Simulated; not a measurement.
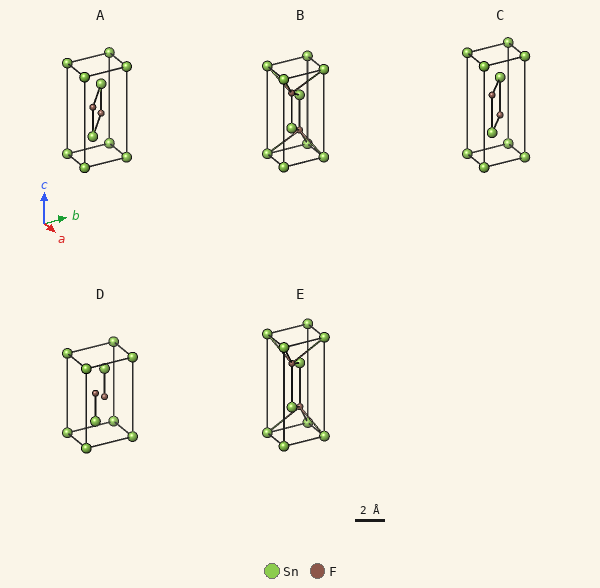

5 geometries from one relaxation of a crystal of Sn3F2 (built on the A-type sesquioxide_164 type) (coarse preliminary run), in shuffled order. A ball-and-stick model of the cell of the calculation, seen slightly off an axis.

Case: anti-A-type sesquioxide type (P-3m1, No. 164).

Theory: DFT PBE, scalar-relativistic, plane waves, PAW. Set-up: plane-wave cutoff 420 eV; k-point mesh 6 × 6 × 4; occupations gaussian; smearing width 0.1 eV; no spin polarisation; cell and atoms relaxed; force threshold 0.04 eV/Å; at most 70 steps.

**Put them in the order of the run, from the start to the converged end.**

B, E, C, A, D. They are steps 0, 6, 10, 15, 23, at +2.485 eV per cell of the calculation, +1.685 eV per cell of the calculation, +0.949 eV per cell of the calculation, +0.440 eV per cell of the calculation relative to the last. The largest moves relative to the cell, 1.03 Å, are those of F atoms. By element the largest moves are F 1.03 Å, Sn 0.77 Å. Cell: a = b 4.148 → 4.790 Å (+15.5 %), c 6.454 → 5.840 Å (−9.5 %). Volume +20.6 %. Among the contacts that change: F–Sn 2.870 → 3.702 Å, F–Sn 2.582 → 2.071 Å, F–Sn 2.498 → 2.996 Å. The space group stays P-3m1 (No. 164). Over 20 accepted moves (23 points after the start) the energy falls by 2.485 eV per cell of the calculation. Largest force component: 1.2 eV/Å at the start, 0.016 eV/Å at the end. Pressure: 10.18 GPa at the start and 0.19 GPa at the end. The line search rejected the trial step at point 18 of the run, counted from 0. The SCF was repeated twice at an unchanged geometry on a basis and grid sized afresh for the cell, which shifted the energy by 0.154 eV per cell of the calculation at most.

The PBE cell relaxation behind this (5 atoms in its input) needed 89 s on one thread of AMD EPYC 7B13 (Zen 3), with a peak memory of 0.46 GiB. Launch command: `dft run input.yaml --threads 1 --pin off --max-ram 2560MiB --backend cpu --events-out ev --progress --plain --runs-dir out`. The host was shared, so the time is rough. The program was a development build.
